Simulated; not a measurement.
# Work function of Mg/Zr(0001)

A slab of Mg/Zr(0001) between vacuum on both sides (PBE, 6 × 6 k-points in the plane). The curve is the electrostatic potential energy of an electron, averaged over planes parallel to the surface; zero is the Fermi level.

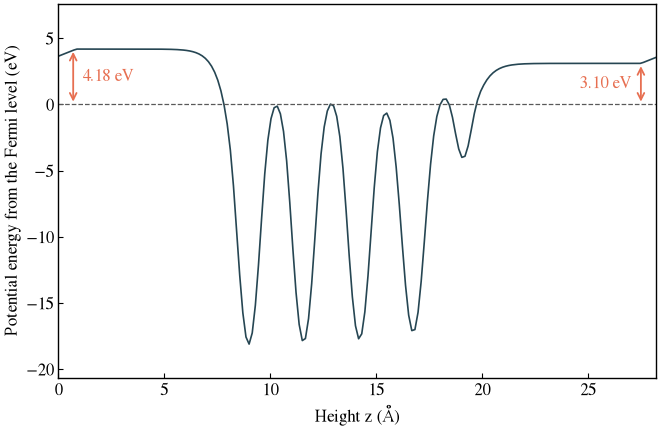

Away from the slab the potential is flat, and its height above the Fermi level is the work function: 3.10 eV on the upper face and 4.18 eV on the lower one. The difference of 1.08 eV is the step that the slab's dipole makes between its two sides. The kink at the cell's edge is the counter-step of the dipole correction. There is one Mg atom to 18.1 Å² of surface. Mg sits on the upper face alone, in fcc hollows; whether it would rather sit elsewhere isn't told here. The lower face is bare. Near the atoms the curve depends on how their cores are smoothed; only its flat parts count here. With so few layers the work function can still change by about a tenth of an eV as the slab grows.

Values given without a source come from calculations.

The run (relaxation of atoms and DOS, PBE, MgZr8, 18 atoms, k-mesh 6×6×1, cutoff 420 eV) took 7 min on 4 threads of Arm Neoverse V2, shared host.
